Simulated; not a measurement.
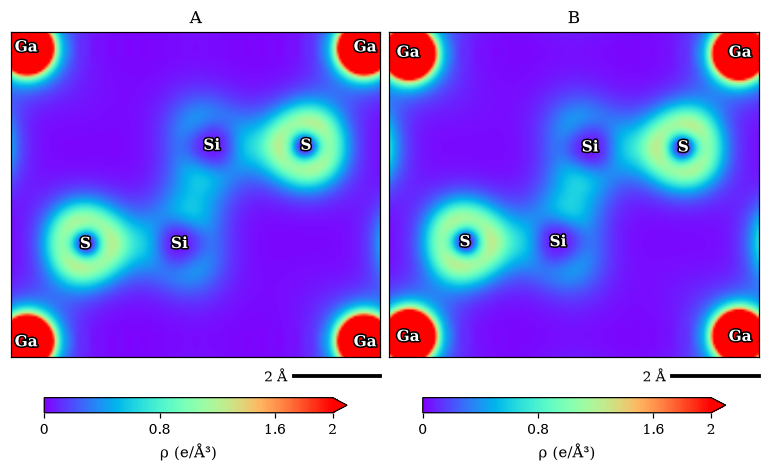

GaSi$_{2}$S$_{2}$. The valence charge density (pseudo) of two cells that differ in size and shape, on the (110) plane of each (indices in the axes of the calculation cell), at one length scale and on one colour scale; one has 19.0 and the other 20.9 Å³ an atom.

Space group P-3m1; a generated structure, not necessarily the stable one; computed without spin polarisation.

All numbers below come from DFT PBE, scalar-relativistic, plane waves, PAW.

The density is the valence pseudo-density of a PAW calculation; it isn't the true density close to the nuclei.

Which panel shows the smaller cell, and what does the compression change?

Answer. Panel B is the smaller cell, by 9 % in volume. From the larger cell to the smaller, the shortest Ga–S contact goes from 2.65 to 2.55 Å, and the density at its midpoint from 0.32 to 0.38 e/Å³; Si–Si goes from 2.39 to 2.31 Å, and the density at its midpoint from 0.56 to 0.62 e/Å³; Si–S goes from 2.17 to 2.15 Å; the pressure goes from 0.0 to 6 GPa.

Wall times with 5 atoms in the input: PBE fixed-volume relaxation, 72 s; PBE single point, 2.5 min. They ran on one thread of AMD EPYC 7R43 (Zen 3). This isn't a like-for-like benchmark. The hosts were shared with other jobs. The program was a development build.
